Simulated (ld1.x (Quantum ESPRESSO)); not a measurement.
**Iodine: generating and testing a TM potential**

Aim: build the potential from the settings below, then test how well it stands in for the atom: other configurations, scattering, ghost states and the plane-wave cutoff that it needs.

The numbers are computed with ld1.x (Quantum ESPRESSO) 7.5 (PBE, scalar-relativistic, spin-unpolarised reference atom).

### Step 1. The atom and the settings

The settings as typed:

* element: iodine (I, Z = 53)
* type: norm-conserving Troullier–Martins (Kleinman–Bylander form)
* frozen core: [Ar] 3d10
* valence charge: 25
* reference configuration: 4s2 4p6 4d10 5s2 5p5
* partial waves: 4p (bound): rc 1.15 bohr; 4d (bound): rc 1.50 bohr; 4f channel at -0.1 Ry: rc 1.65 bohr; 4s (bound): rc 0.90 bohr
* occupied shells without a wave: 5p, 5s
* local potential: the s channel
* core correction: not asked for

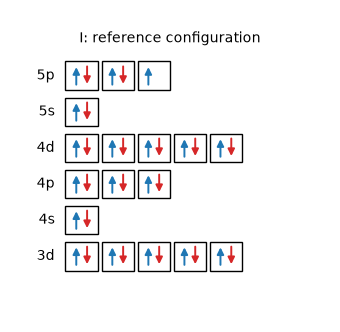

The outer shells as boxes. The arrows follow Hund's rule for the drawing; the calculation itself is spin-unpolarised.

The nodes and maxima of the atom's own shells, from an earlier all-electron run, set the scale for the radii.

All-electron outer shells of the reference configuration (PBE, scalar-relativistic, ld1.x):

```tsv
shell	level (eV)	outermost node (bohr)	outermost maximum (bohr)
3p	-859.35	0.13	0.28
3d	-605.97	–	0.23
4s	-180.60	0.37	0.68
4p	-127.57	0.37	0.72
4d	-50.28	0.35	0.78
5s	-17.41	0.88	1.70
5p	-7.09	0.96	2.02
```

### Step 2. Generating the potential

I.in

```
 &input
   title='I', zed=53., rel=1, dft='PBE', iswitch=3,
   config='[Kr] 4d10 4f-2 5s2 5p5',
   nld=4, rlderiv=1.80, eminld=-15.0, emaxld=5.0, deld=0.04
 /
 &inputp
   pseudotype=2, tm=.true., lloc=0,
   nlcc=.false.,
   file_pseudopw='I.UPF', file_wfcaegen='ae.wfc', file_wfcncgen='nc.wfc', file_beta='beta', file_chi='chi'
 /
4
4P  2  1   6.00   0.00  1.15  1.15  0.0
4D  3  2  10.00   0.00  1.50  1.50  0.0
4F  4  3  -2.00  -0.10  1.65  1.65  0.0
4S  1  0   2.00   0.00  0.90  0.90  0.0
 &test
   configts(1)='4s2 4p6 4d10 5s2 5p5'
 /
```

Command:

```bash
$ ld1.x < I.in > I.out
```

The output, I.out (without the banner and most projector matrices):

```text
     Program LD1 v.7.5
     --------------------------- All-electron run ----------------------------

     I
     scalar relativistic calculation

     atomic number is 53.00
     dft =PBE   lsd =0 sic =0 latt =0  beta=0.20 tr2=1.0E-14
     Exchange-correlation= PBE
                           (   1   4   3   4   0   0   0)
     mesh =1247 r(mesh) =  99.95380 a.u. xmin = -7.00 dx = 0.01250
     1 Ry =  13.60569312 eV, c = 137.03599908

     n l     nl                  e(Ry)          e(Ha)          e(eV)
     1 0     1S 1( 2.00)     -2424.3583     -1212.1792    -32985.0753
     2 0     2S 1( 2.00)      -374.5694      -187.2847     -5096.2757
     2 1     2P 1( 6.00)      -336.1798      -168.0899     -4573.9590
     3 0     3S 1( 2.00)       -75.5998       -37.7999     -1028.5883
     3 1     3P 1( 6.00)       -63.1611       -31.5805      -859.3504
     4 0     4S 1( 2.00)       -13.2735        -6.6367      -180.5947
     4 1     4P 1( 6.00)        -9.3762        -4.6881      -127.5694
     3 2     3D 1(10.00)       -44.5378       -22.2689      -605.9680
     4 2     4D 1(10.00)        -3.6954        -1.8477       -50.2791
     5 0     5S 1( 2.00)        -1.2794        -0.6397       -17.4072
     5 1     5P 1( 5.00)        -0.5208        -0.2604        -7.0858

     final scf error:  6.9E-15 reached in  24 iterations

     Etot =  -14232.800439 Ry,   -7116.400219 Ha, -193647.115053 eV

     Ekin =   14939.887313 Ry,    7469.943657 Ha,  203267.522078 eV
     Encl =  -34438.631382 Ry,  -17219.315691 Ha, -468561.450163 eV
     Eh   =    5627.968328 Ry,    2813.984164 Ha,   76572.409982 eV
     Exc  =    -362.024698 Ry,    -181.012349 Ha,   -4925.596949 eV

     normalization and overlap integrals

     s(1S/1S) =  1.000000  <r> =   0.0272  <r2> =    0.0010  r(max) =   0.0175
     s(2S/2S) =  1.000000  <r> =   0.1172  <r2> =    0.0162  r(max) =   0.0995
     s(2P/2P) =  1.000000  <r> =   0.1025  <r2> =    0.0128  r(max) =   0.0794
     s(3S/3S) =  1.000000  <r> =   0.3141  <r2> =    0.1127  r(max) =   0.2843
     s(3P/3P) =  1.000000  <r> =   0.3121  <r2> =    0.1130  r(max) =   0.2807
     s(4S/4S) =  1.000000  <r> =   0.7400  <r2> =    0.6185  r(max) =   0.6820
     s(4P/4P) =  1.000000  <r> =   0.7920  <r2> =    0.7147  r(max) =   0.7169
     s(3D/3D) =  1.000000  <r> =   0.2886  <r2> =    0.0986  r(max) =   0.2327
     s(4D/4D) =  1.000000  <r> =   0.9213  <r2> =    0.9944  r(max) =   0.7825
     s(5S/5S) =  1.000000  <r> =   1.9657  <r2> =    4.3827  r(max) =   1.6984
     s(5P/5P) =  1.000000  <r> =   2.4752  <r2> =    7.0926  r(max) =   2.0233

     ------------------------ End of All-electron run ------------------------

     --------------------- Generating NC pseudopotential ---------------------

      Generating local pot.: lloc=0, matching radius rcloc =   0.9000

      Wfc   4P  rcut= 1.138  Using Troullier-Martins method

      Wfc   4D  rcut= 1.499  Using Troullier-Martins method

      Wfc   4F  rcut= 1.657  Using Troullier-Martins method

     ------------------- End of pseudopotential generation -------------------

     [... the all-electron block is printed once more ...]


     Computing logarithmic derivative in   1.79675

       Warning: n=3, l=2 expected 0 nodes, found 1
       Setting wfc to zero for this iteration
       (This warning will only be printed once per wavefunction)

     Computing logarithmic derivative in   1.79675
     Computing the partial wave expansion
       no projector for channel:   0
     R is outside the sphere for l=    1 j= 0.00
     R is outside the sphere for l=    2 j= 0.00
     R is outside the sphere for l=    3 j= 0.00

     ---------------------- Testing the pseudopotential ----------------------

     I
     scalar relativistic calculation

     atomic number is 53.00   valence charge is 25.00
     dft =PBE   lsd =0 sic =0 latt =0  beta=0.20 tr2=1.0E-14
     mesh =1247 r(mesh) =  99.95380 xmin = -7.00 dx = 0.01250

     n l     nl             e AE (Ry)        e PS (Ry)    De AE-PS (Ry)
     1 0     4S   1( 2.00)      -13.27346      -13.27364        0.00018
     2 1     4P   1( 6.00)       -9.37618       -9.37621        0.00003
     3 2     4D   1(10.00)       -3.69545       -3.69546        0.00001
     2 0     5S   1( 2.00)       -1.27940       -1.34083        0.06143  !
     3 1     5P   1( 5.00)       -0.52079       -0.55906        0.03827  !

     eps = 6.6E-15  iter = 23

     Etot =  -14232.800439 Ry,   -7116.400219 Ha, -193647.115053 eV
     Etotps =  -597.625420 Ry,    -298.812710 Ha,   -8131.108065 eV

     Ekin =     214.101912 Ry,     107.050956 Ha,    2913.004913 eV
     Encl =   -1225.894855 Ry,    -612.947428 Ha,  -16679.149198 eV
     Ehrt =     485.779472 Ry,     242.889736 Ha,    6609.366428 eV
     Ecxc =     -43.939218 Ry,     -21.969609 Ha,    -597.823514 eV
     Epseu=     -27.672732 Ry,     -13.836366 Ha,    -376.506694 eV

     ---------------------- End of pseudopotential test ----------------------
```

Wall time 1.4 s (1 thread of Neoverse-V2, shared host). This counts the later configuration tests of the new file too.

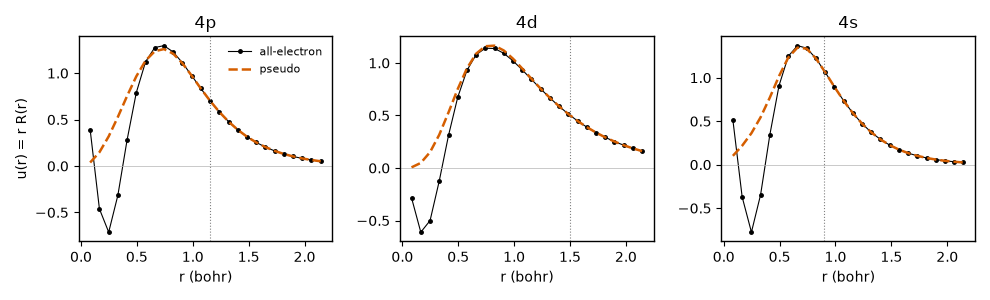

All-electron and pseudo partial waves (4p, 4d, 4s), with the matching radii dotted. The curves join 26 sampled radii, too few to resolve the innermost nodes.

### Step 3. Transferability test

I.test.in

```
 &input
   title='I', zed=53., rel=1, dft='PBE', iswitch=2,
   config='[Kr] 4d10 4f-2 5s2 5p5'
 /
 &test
   file_pseudo='I.UPF', nconf=8,
   configts(1)='4s2 4p6 4d10 5s2 5p5',
   configts(2)='4s2 4p6 4d10 5s2 5p4',
   configts(3)='4s2 4p6 4d10 5s2 5p3',
   configts(4)='4s2 4p6 4d10 5s2 5p2',
   configts(5)='4s2 4p6 4d10 5s2 5p1',
   configts(6)='4s2 4p6 4d10 5s1 5p5',
   configts(7)='4s2 4p6 4d10 5s2 5p5.3',
   configts(8)='4s2 4p6 4d9 5s2 5p5'
 /
```

Command:

```bash
$ ld1.x < I.test.in > I.test.out
```

I.test.out, the pseudopotential blocks, each with the warnings that came before it:

```text
     Warning: n=3, l=2 expected 0 nodes, found 1
     ---------------------- Testing the pseudopotential ----------------------

     I
     scalar relativistic calculation

     atomic number is 53.00   valence charge is 25.00
     dft =PBE   lsd =0 sic =0 latt =0  beta=0.20 tr2=1.0E-14
     mesh =1247 r(mesh) =  99.95380 xmin = -7.00 dx = 0.01250

     n l     nl             e AE (Ry)        e PS (Ry)    De AE-PS (Ry)
     1 0     4S   1( 2.00)      -13.27346      -13.27364        0.00018
     2 1     4P   1( 6.00)       -9.37618       -9.37621        0.00003
     3 2     4D   1(10.00)       -3.69545       -3.69546        0.00001
     2 0     5S   1( 2.00)       -1.27940       -1.34083        0.06143  !
     3 1     5P   1( 5.00)       -0.52079       -0.55906        0.03827  !

     eps = 6.8E-15  iter = 23

     Etot =  -14232.800439 Ry,   -7116.400219 Ha, -193647.115053 eV
     Etotps =  -597.625420 Ry,    -298.812710 Ha,   -8131.108065 eV

     Ekin =     214.101912 Ry,     107.050956 Ha,    2913.004913 eV
     Encl =   -1225.894855 Ry,    -612.947428 Ha,  -16679.149198 eV
     Ehrt =     485.779472 Ry,     242.889736 Ha,    6609.366428 eV
     Ecxc =     -43.939218 Ry,     -21.969609 Ha,    -597.823514 eV
     Epseu=     -27.672732 Ry,     -13.836366 Ha,    -376.506694 eV

     ---------------------- End of pseudopotential test ----------------------

     ---------------------- Testing the pseudopotential ----------------------

     I
     [...]
     n l     nl             e AE (Ry)        e PS (Ry)    De AE-PS (Ry)
     1 0     4S   1( 2.00)      -13.97663      -14.00101        0.02438  !
     2 1     4P   1( 6.00)      -10.07894      -10.10296        0.02402  !
     3 2     4D   1(10.00)       -4.39627       -4.41938        0.02311  !
     2 0     5S   1( 2.00)       -1.92933       -2.01076        0.08143  !
     3 1     5P   1( 4.00)       -1.12812       -1.18619        0.05807  !

     eps = 6.2E-15  iter = 25

     Etot =  -14231.982320 Ry,   -7115.991160 Ha, -193635.983973 eV
     Etotps =  -596.758923 Ry,    -298.379461 Ha,   -8119.318774 eV
     dEtot_ae =       0.818119 Ry
     dEtot_ps =       0.866497 Ry,   Delta E=      -0.048378 Ry

     [...]
     ---------------------- End of pseudopotential test ----------------------

     ---------------------- Testing the pseudopotential ----------------------

     I
     [...]
     n l     nl             e AE (Ry)        e PS (Ry)    De AE-PS (Ry)
     1 0     4S   1( 2.00)      -14.77297      -14.82311        0.05014  !
     2 1     4P   1( 6.00)      -10.87440      -10.92377        0.04938  !
     3 2     4D   1(10.00)       -5.18798       -5.23489        0.04691  !
     2 0     5S   1( 2.00)       -2.64620       -2.74802        0.10182  !
     3 1     5P   1( 3.00)       -1.79929       -1.87802        0.07872  !

     eps = 5.2E-15  iter = 24

     Etot =  -14230.523651 Ry,   -7115.261826 Ha, -193616.137782 eV
     Etotps =  -595.231578 Ry,    -297.615789 Ha,   -8098.538183 eV
     dEtot_ae =       2.276787 Ry
     dEtot_ps =       2.393842 Ry,   Delta E=      -0.117055 Ry

     [...]
     ---------------------- End of pseudopotential test ----------------------

     ---------------------- Testing the pseudopotential ----------------------

     I
     [...]
     n l     nl             e AE (Ry)        e PS (Ry)    De AE-PS (Ry)
     1 0     4S   1( 2.00)      -15.64677      -15.72555        0.07879  !
     2 1     4P   1( 6.00)      -11.74675      -11.82414        0.07739  !
     3 2     4D   1(10.00)       -6.05451       -6.12709        0.07259  !
     2 0     5S   1( 2.00)       -3.41498       -3.53864        0.12366  !
     3 1     5P   1( 2.00)       -2.52054       -2.62181        0.10127  !

     eps = 1.4E-15  iter = 22

     Etot =  -14228.368071 Ry,   -7114.184035 Ha, -193586.809613 eV
     Etotps =  -592.985608 Ry,    -296.492804 Ha,   -8067.980204 eV
     dEtot_ae =       4.432368 Ry
     dEtot_ps =       4.639812 Ry,   Delta E=      -0.207444 Ry

     [...]
     ---------------------- End of pseudopotential test ----------------------

     ---------------------- Testing the pseudopotential ----------------------

     I
     [...]
     n l     nl             e AE (Ry)        e PS (Ry)    De AE-PS (Ry)
     1 0     4S   1( 2.00)      -16.58820      -16.69988        0.11167  !
     2 1     4P   1( 6.00)      -12.68609      -12.79543        0.10934  !
     3 2     4D   1(10.00)       -6.98571       -7.08702        0.10131  !
     2 0     5S   1( 2.00)       -4.22587       -4.37389        0.14802  !
     3 1     5P   1( 1.00)       -3.28265       -3.40958        0.12693  !

     eps = 8.9E-16  iter = 20

     Etot =  -14225.470376 Ry,   -7112.735188 Ha, -193547.384469 eV
     Etotps =  -589.973328 Ry,    -294.986664 Ha,   -8026.996046 eV
     dEtot_ae =       7.330063 Ry
     dEtot_ps =       7.652092 Ry,   Delta E=      -0.322030 Ry

     [...]
     ---------------------- End of pseudopotential test ----------------------

     ---------------------- Testing the pseudopotential ----------------------

     I
     [...]
     n l     nl             e AE (Ry)        e PS (Ry)    De AE-PS (Ry)
     1 0     4S   1( 2.00)      -14.07947      -14.09887        0.01940  !
     2 1     4P   1( 6.00)      -10.18083      -10.20001        0.01918  !
     3 2     4D   1(10.00)       -4.49403       -4.51265        0.01862  !
     2 0     5S   1( 1.00)       -1.98438       -2.06492        0.08054  !
     3 1     5P   1( 5.00)       -1.17158       -1.22960        0.05802  !

     eps = 2.7E-15  iter = 26

     Etot =  -14231.175313 Ry,   -7115.587657 Ha, -193625.004094 eV
     Etotps =  -595.928939 Ry,    -297.964470 Ha,   -8108.026272 eV
     dEtot_ae =       1.625126 Ry
     dEtot_ps =       1.696481 Ry,   Delta E=      -0.071355 Ry

     [...]
     ---------------------- End of pseudopotential test ----------------------

     ---------------------- Testing the pseudopotential ----------------------

     I
     [...]
     n l     nl             e AE (Ry)        e PS (Ry)    De AE-PS (Ry)
     1 0     4S   1( 2.00)      -13.08460      -13.07759       -0.00701  !
     2 1     4P   1( 6.00)       -9.18736       -9.18024       -0.00712  !
     3 2     4D   1(10.00)       -3.50690       -3.49990       -0.00700  !
     2 0     5S   1( 2.00)       -1.10122       -1.15652        0.05530  !
     3 1     5P   1( 5.30)       -0.35438       -0.38669        0.03231  !

     eps = 8.4E-15  iter = 27

     Etot =  -14232.931472 Ry,   -7116.465736 Ha, -193648.897846 eV
     Etotps =  -597.767071 Ry,    -298.883536 Ha,   -8133.035333 eV
     dEtot_ae =      -0.131033 Ry
     dEtot_ps =      -0.141652 Ry,   Delta E=       0.010619 Ry

     [...]
     ---------------------- End of pseudopotential test ----------------------

     ---------------------- Testing the pseudopotential ----------------------

     I
     [...]
     n l     nl             e AE (Ry)        e PS (Ry)    De AE-PS (Ry)
     1 0     4S   1( 2.00)      -14.56003      -14.53313       -0.02690  !
     2 1     4P   1( 6.00)      -10.63643      -10.61360       -0.02283  !
     3 2     4D   1( 9.00)       -4.89422       -4.87385       -0.02037  !
     2 0     5S   1( 2.00)       -2.08844       -2.16776        0.07932  !
     3 1     5P   1( 5.00)       -1.23376       -1.29471        0.06096  !

     eps = 2.1E-15  iter = 26

     Etot =  -14228.519390 Ry,   -7114.259695 Ha, -193588.868420 eV
     Etotps =  -593.352063 Ry,    -296.676031 Ha,   -8072.966079 eV
     dEtot_ae =       4.281049 Ry
     dEtot_ps =       4.273357 Ry,   Delta E=       0.007691 Ry

     [...]
     ---------------------- End of pseudopotential test ----------------------
```

Energies count from the reference configuration 4s2 4p6 4d10 5s2 5p5; the error is all-electron less pseudo.

| valence configuration | charge | ΔE all-electron (eV) | error AE − PS (meV) |
| --- | --- | --- | --- |
| 4s2 4p6 4d10 5s2 5p4 | +1 | 11.131 | -658 |
| 4s2 4p6 4d10 5s2 5p3 | +2 | 30.977 | -1593 |
| 4s2 4p6 4d10 5s2 5p2 | +3 | 60.305 | -2822 |
| 4s2 4p6 4d10 5s2 5p1 | +4 | 99.731 | -4381 |
| 4s2 4p6 4d10 5s1 5p5 | +1 | 22.111 | -971 |
| 4s2 4p6 4d10 5s2 5p5.3 | -0.3 | -1.783 | +144 |
| 4s2 4p6 4d9 5s2 5p5 | +1 | 58.247 | +105 |

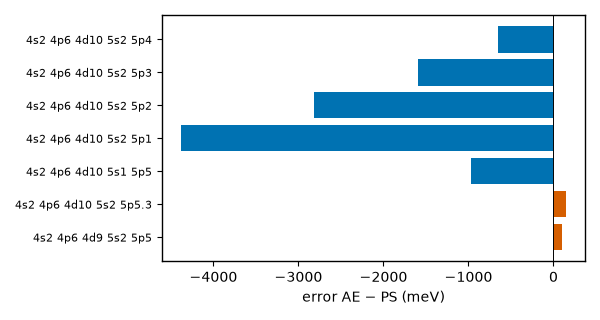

Error of the potential in each test configuration.

### Step 4. Scattering by logarithmic derivatives

Taken from the files of the generation run. The phase is arctan(r·u′/u) with u = r·R, unwrapped, with energies in Ry. A pole is an energy at which the radial function vanishes at the test radius. The pseudo phase is shifted by a multiple of π to meet the all-electron one at the reference energy. Levels narrower than the energy grid can be missing from the poles. The last column is the largest difference on the grid between −1 and +1 Ry.

```tsv
channel	radius (bohr)	reference (Ry)	poles AE	poles PS	window around the reference with phases within 0.05 rad (Ry)	largest difference near zero (rad)
s	1.80	-13.27	-13.22, 4.00	-13.22, 3.42	below -2.4	0.103
p	1.80	-9.38	-9.27	-9.27	below -1.2	0.205
d	1.80	-3.70	-3.32	-3.32	the whole range	0.002
f	1.80	-0.10	3.25	3.45	below 4.4	0.004
```

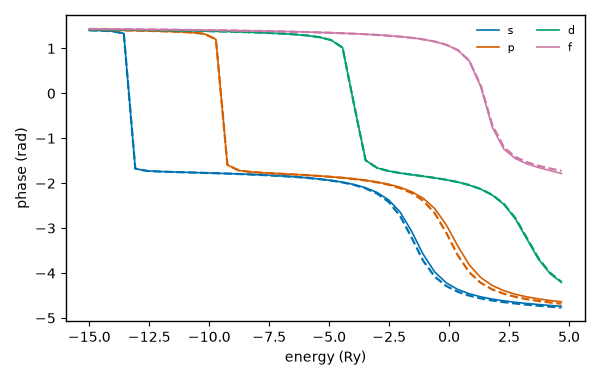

Phases by channel: all-electron solid, pseudo dashed.

### Step 5. Plane-wave convergence, by spherical Bessel functions

This step uses the generator's waves and projectors in a separate script. Basis: spherical Bessel functions vanishing at 20 bohr, q² up to the cutoff; potential fixed at the reference.

All-electron valence levels (Ry): 4p -9.3762, 5p -0.5208, 4d -3.6955, 4s -13.2735, 5s -1.2794. The lowest levels of each channel (Ry) by cutoff; the last column sums, over occupied levels, occupation times the distance from the level at 400 Ry. A positive value at high cutoff is not a bound level.

```csv
cutoff (Ry),p #1,p #2,d #1,f #1,s #1,s #2,Σ f·Δε (mRy)
8,-3.9920,-0.0726,-0.1505,0.1154,-10.7919,-0.7630,76306.4
25,-8.7510,-0.4202,-1.8006,0.1154,-11.7942,-1.1340,26766.5
50,-9.3564,-0.5500,-3.4220,0.1154,-12.8817,-1.2506,3862.8
100,-9.3744,-0.5580,-3.6949,0.1154,-13.1980,-1.3322,190.3
180,-9.3761,-0.5585,-3.6954,0.1154,-13.2679,-1.3394,17.9
200,-9.3762,-0.5588,-3.6955,0.1154,-13.2704,-1.3403,9.1
400,-9.3762,-0.5591,-3.6955,0.1154,-13.2735,-1.3408,0.0
```

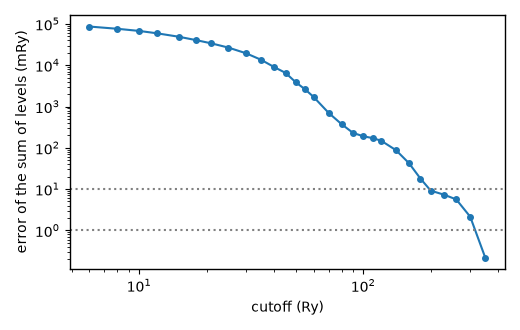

Occupation-weighted error of the valence levels against the cutoff; the dotted lines mark 10 and 1 mRy.

The sum stays within 10 mRy from 200 Ry and within 1 mRy only somewhere over 300 Ry. The sum leaves out empty levels, which can need more. Ghost test: no level below the all-electron spectrum of its channel (p, d, f, s tested).

### Step 6. What came out

| quantity | value |
| --- | --- |
| cutoffs for 10 and 1 mRy, occupied levels | 200 Ry and over 300 Ry |
| bound ghosts | none found |
| largest miss of a reference level | 836 meV (5s) |
| largest test error (AE − PS) | -4381 meV, for 4s2 4p6 4d10 5s2 5p1 |
| largest phase difference near zero energy, channels read | 0.205 rad |

In words: Already in the reference configuration the 5s level is off by 836 meV; it has no partial wave or projector of its own. By total energies transferability is poor: the largest error is 4381 meV on 99.7 eV, for 4s2 4p6 4d10 5s2 5p1. That test lies far up in energy; among those under 40 eV, nearer to bonding, the largest error is 1593 meV. By its cutoff, 200 Ry for the looser tolerance, it is very hard. The tighter tolerance needs over 300 Ry, and converged work needs a cutoff nearer that. The slowest occupied level is 4s: taken alone it needs 300 Ry to come within 1 mRy, against 200 Ry for 5s. It is free of bound ghosts as far as tested. Of the channels read, p scatters worst near zero energy, by up to 0.21 rad.
